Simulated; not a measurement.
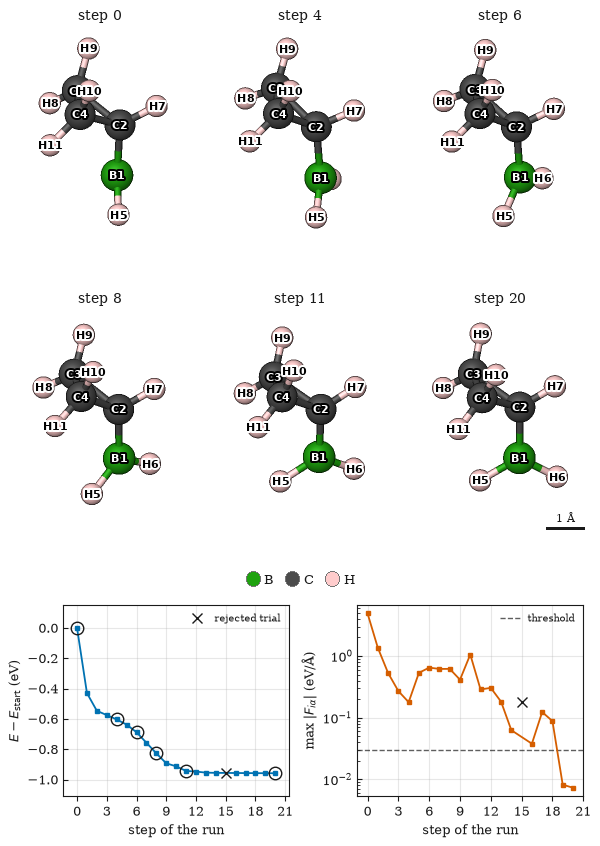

Frames of a relaxation of C3H7B (coarse preliminary run), marked on the history of the run. The picture is a ball-and-stick view, seen from a free direction.

The start comes from a force field.

All numbers below come from RKS PBE-D4/def2-SVP. Set-up: force threshold 0.03 eV/Å; at most 200 steps.

> Describe the path.

H5 moves most after the best rigid fit: 1.37 Å. Largest moves by element: H 1.37 Å, C 0.14 Å, B 0.09 Å. Among the contacts that change: C3–H9 1.174 → 1.101 Å, C3–C4 1.548 → 1.480 Å, C3–H8 1.042 → 1.101 Å, C4–H11 1.157 → 1.101 Å. Bond angles that change, for instance: C3–C4–H11 106.3° → 118.9°, H10–C4–H11 126.0° → 114.5°, C4–C3–H9 110.7° → 118.9°. Among other motions, torsion angles change about B1–C2 by about 90°. Over 19 accepted moves (20 points after the start) the energy falls by 0.958 eV. The largest force component goes from 4.9 to 0.0073 eV/Å. The line search rejected the trial step at point 15 of the run, counted from 0. The run took 30 s on 2 threads of Arm Neoverse V1, with other jobs on the host. From step 0 to 4: H6 moves most (0.34 Å), energy −0.603 eV. From step 4 to 6: H5 moves most (0.36 Å), energy −0.084 eV. From step 6 to 8: H5 moves most (0.38 Å), energy −0.139 eV. From step 8 to 11: H5 moves most (0.54 Å), energy −0.116 eV. From step 11 to 20: H6 moves most (0.34 Å), energy −0.015 eV.
